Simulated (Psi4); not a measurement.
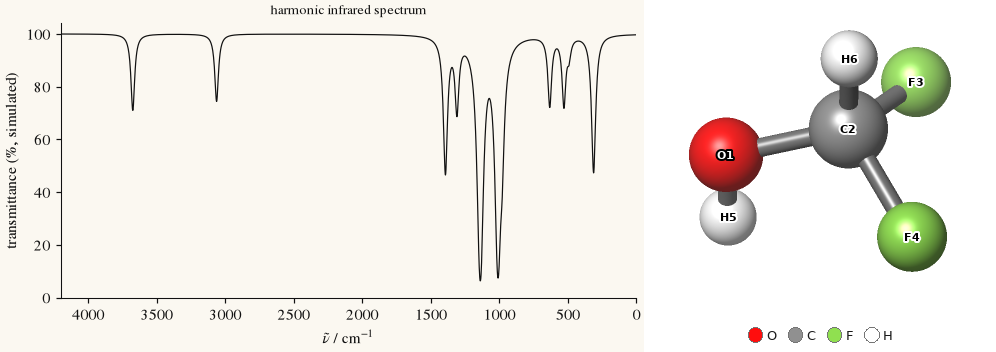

Infrared spectrum of CH₂F₂O, SMILES OC(F)F. Unscaled harmonic wavenumbers and double-harmonic intensities, PBE/6-311G(d,p) (dispersion D4) in Psi4 1.11, at a geometry relaxed at this level, isolated molecule. Lorentzian lines of 30 cm⁻¹ full width. Close modes add up in the curve.

> Which lines are the most intense?

1138.0 cm⁻¹ (334.1 km/mol), 1008.7 cm⁻¹ (302.7 km/mol) and 311.4 cm⁻¹ (91.4 km/mol).

> List the modes.

| cm⁻¹ | km/mol |
| --- | --- |
| 311.4 | 91.4 |
| 490.7 | 8.7 |
| 527.9 | 37.8 |
| 631.4 | 38.3 |
| 980.0 | 58.2 |
| 1008.7 | 302.7 |
| 1138.0 | 334.1 |
| 1305.8 | 14.7 |
| 1310.1 | 26.0 |
| 1392.5 | 91.1 |
| 3062.2 | 36.3 |
| 3673.7 | 42.2 |

Time and hardware: the Psi4 run behind this (6 atoms in its input) took 4.3 min of wall time on one thread of Intel Xeon Platinum 8259CL (Skylake/Cascade Lake). The host was shared with other jobs, which can slow a run.
